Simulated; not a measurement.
# Layer-resolved density of states of Cu(111)-(2x2)-Te, top site

The density of states of Cu(111)-(2x2)-Te, top site, projected onto the atoms of each layer (PBEsol, 12 × 12 k-points in the plane). Symbols along the top name the layers, the dashed line is the Fermi level. The brightest or darkest 1 % of values share one colour.

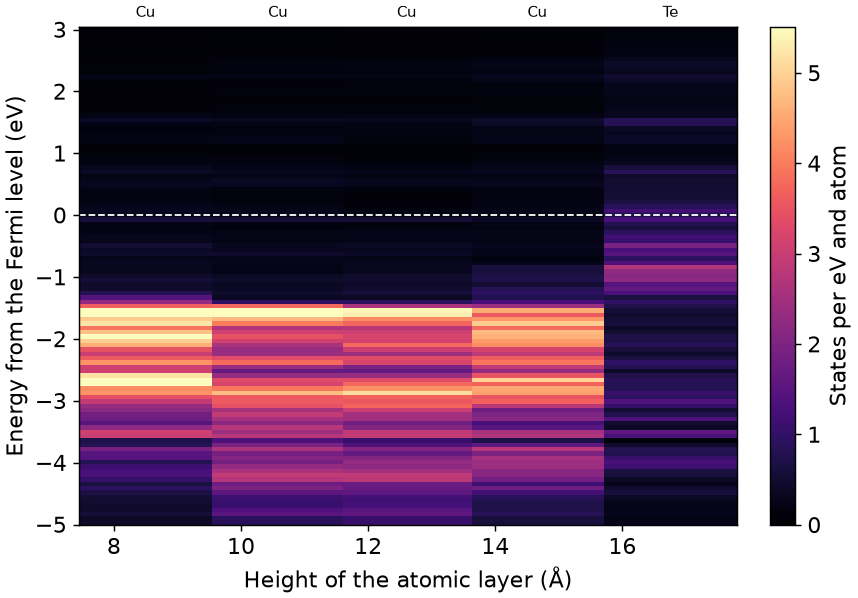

Within 1 eV of the Fermi level the Te layer at 16.8 Å (one atom a cell, where full layers have four) has the most states, 0.99 per eV and atom, and the Cu layers at 10.6 and 12.6 Å the fewest, 0.24. Only some of the empty bands were computed, so the map stops below the last of them and may lack states near its top. Spin–orbit coupling is left out.

Cost of the run (SCF and DOS, PBEsol, Cu16Te, 17 atoms, k-mesh 12×12×1, cutoff 420 eV): 2.8 min of wall time on 4 threads of Arm Neoverse V1, shared host.
